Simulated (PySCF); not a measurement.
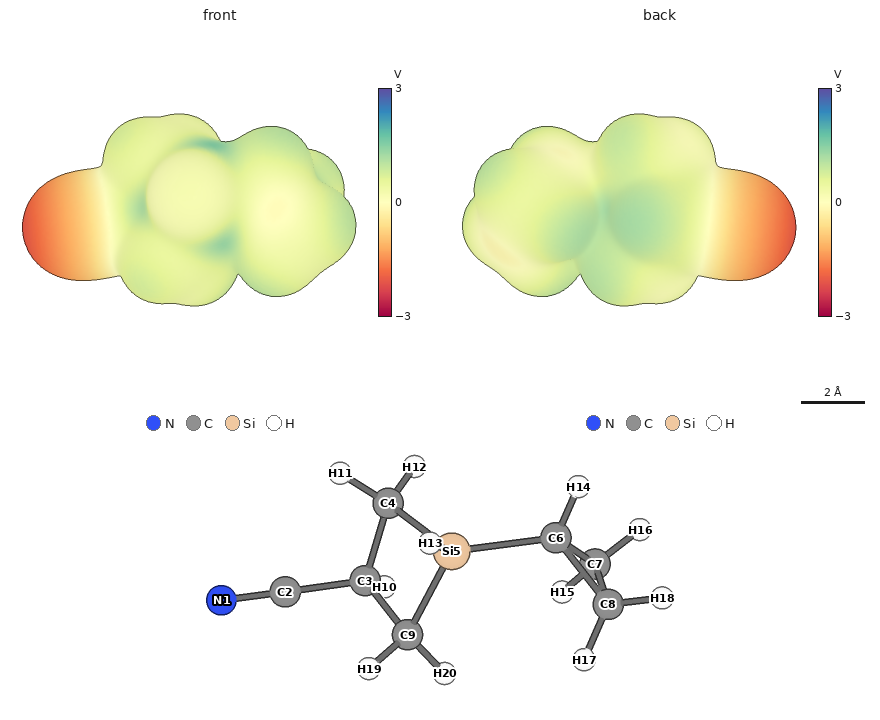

Figure. C₇H₁₁NSi. The molecular electrostatic potential painted on the density surface at 0.002 e/bohr³, seen from the front and from behind; red is negative and blue positive. The bare structure is drawn below in the same view.

Geometry: GFN2-xTB.

These are results of PySCF, PBE0/pcSseg-1, SCF density, gas phase, non-relativistic, not measurements.

Input

```
{"job": {"kind": "nmr", "xc": "PBE0", "basis": "pcSseg-1"}, "charge": 0, "multiplicity": 1}
N     -4.413153     0.054871    -0.275621
C     -3.295808     0.296895    -0.335352
C     -1.887824     0.564478    -0.380952
C     -1.274065     0.679556     1.039328
Si    -0.035155    -0.732482     0.659765
C      1.770389    -0.227960     0.506443
C      2.216173     0.754745    -0.542665
C      2.587479    -0.683096    -0.672738
C     -1.081560    -0.635858    -0.942551
H     -1.727459     1.473357    -0.966963
H     -2.002686     0.457181     1.816049
H     -0.874053     1.669877     1.243790
H     -0.182968    -1.962530     1.442632
H      2.309424    -0.177264     1.444542
H      1.478718     1.154127    -1.222534
H      2.986916     1.464832    -0.282140
H      2.097978    -1.270336    -1.434871
H      3.615056    -0.968440    -0.503900
H     -1.715906    -1.500509    -1.128058
H     -0.576644    -0.400765    -1.876939
```

Run with:

```sh
OMP_NUM_THREADS=1 python probes_run.py task.json out
```

### Where is the surface potential most negative and most positive?

The most negative region (about −2.0 V, or −46 kcal/mol for a unit charge) lies over N1, the most positive (about +1.4 V, or +32 kcal/mol for a unit charge) over Si5. N1 is a likely acceptor of a hydrogen bond.

### How polar is the molecule by this calculation?

Its dipole moment is 5.12 D.

Cost: the PBE0/pcSseg-1 NMR shielding run behind this (20 atoms in its input) took 52 s on one thread of Arm Neoverse V1, with a peak memory of 1 GiB. The host was shared with other jobs, which can slow a run.
